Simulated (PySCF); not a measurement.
```xyz
8
charge 0, multiplicity 1
Ga   -0.8071    0.2947   -0.3992
H     0.5788   -0.3510   -1.5758
H    -0.9825    1.8014   -0.7015
H    -1.9896   -0.6957   -0.5118
H     0.9177   -0.4056   -0.5209
N     0.5652   -0.1606    0.8853
H     0.5566   -0.9966    1.4639
H     1.1608    0.5132    1.3601
```

Geometry: start.

What structure does this define?

It has 8 atoms: 1 gallium, 6 hydrogen and 1 nitrogen (GaH₆N).

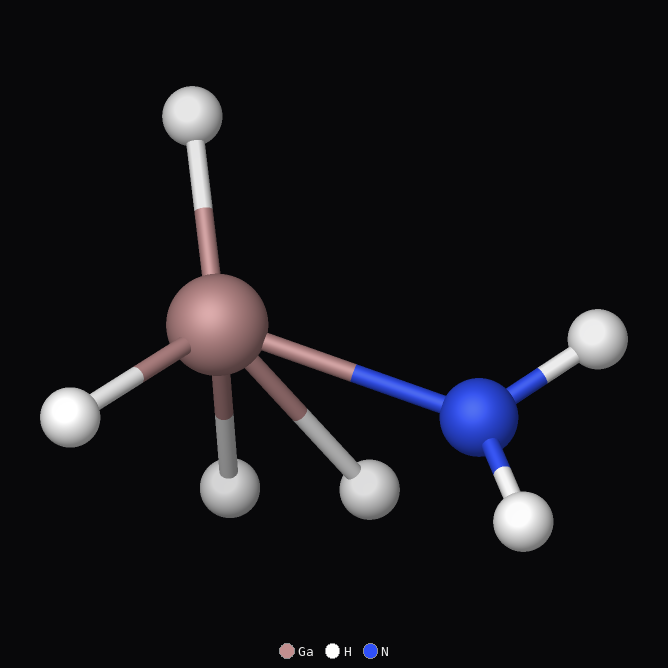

The picture comes from a calculation with PySCF.

Timing: the PBE0-D4/def2-SVP run behind this (8 atoms in its input) took 44 s on 4 threads of Arm Neoverse V1. The host was shared, so the time is rough.
